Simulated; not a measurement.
Single-point calculation, with input and output: BSiH4

System: BSiH4, multiplicity 2.
Method: PBE/def2-TZVP, UKS.

The geometry was optimised with PBE0/def2-SVP.

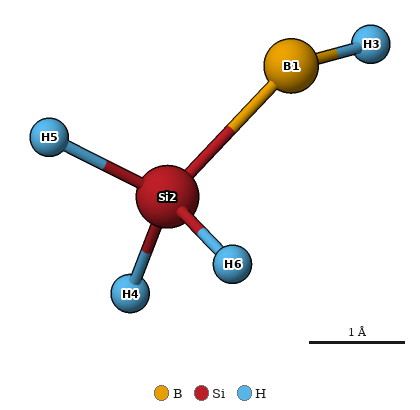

The structure as given in the input (ball-and-stick view, seen at a tilt; atoms are numbered from 1 in the order of the input). Bond lengths as drawn: B–H 1.20 Å, B–Si 1.98 Å and H–Si 1.50 Å.

Input file
```yaml
crystal:
  periodic: [false, false, false]
  atoms:
    - {symbol: B, position_ang: [0.362844, -0.019010, -0.718749]}
    - {symbol: Si, position_ang: [1.063112, -0.935783, 0.895144]}
    - {symbol: H, position_ang: [0.216722, -0.162809, -1.904626]}
    - {symbol: H, position_ang: [1.216508, -2.425913, 0.815460]}
    - {symbol: H, position_ang: [0.231283, -0.619084, 2.097572]}
    - {symbol: H, position_ang: [2.425231, -0.337500, 1.097898]}
basis:
  gaussian:
    orbitals: def2-TZVP
magnetization:
  spin_polarized: true
  initial_magnetization: 1
hamiltonian:
  xc: pbe
```

Command:
```bash
dft run input.yaml --threads 1 --pin off --max-ram 3480MiB --events-out events.jsonl --progress --plain --runs-dir runs
```

Log
```
Functional definition: PBE
  name "PBE"
  parameter kappa = 0.804
  parameter beta = 0.06672455060314922
  exchange = pbe_x(kappa = kappa, mu = beta*pi^2/3)
  correlation = pbe_c(beta = beta)
597 factors; their error is unknown
mean field evaluation 1: about -8609.2792 eV, gradient 1.3e1 eV
mean field evaluation 2: about -8610.0528 eV, gradient 8.8e0 eV
mean field evaluation 4: about -8610.6620 eV, gradient 4.8e-1 eV
mean field evaluation 8: about -8610.6534 eV, gradient 8.8e-2 eV
mean field evaluation 16: about -8610.6534 eV, gradient 1.2e-4 eV
mean field -8610.65342717 eV, -316.4356769379 hartree, gradient 2.8e-5 eV, S^2 0.753328; 3 other end points of the search recorded, 0 dependent functions left out
reference -8610.65347026 eV, -316.4356785216 hartree; 12, 11 occupied and 80, 81 virtual orbitals, 597 factors
Total energy: -8610.65347026 eV, -316.4356785216 hartree
```

Key numbers

```json
{"quantity": "outcome", "value": "converged"}
{"quantity": "total energy", "value": "−316.435679 hartree"}
{"quantity": "basis functions", "value": "92"}
{"quantity": "⟨S²⟩", "value": "0.753"}
{"quantity": "SCF solution under orbital rotations", "value": "stable"}
{"quantity": "hardware", "value": "1 thread of Arm Neoverse V1, 24 GiB of memory available, shared host"}
{"quantity": "wall time", "value": "3.3 s"}
{"quantity": "peak memory", "value": "0.13 GiB"}
```
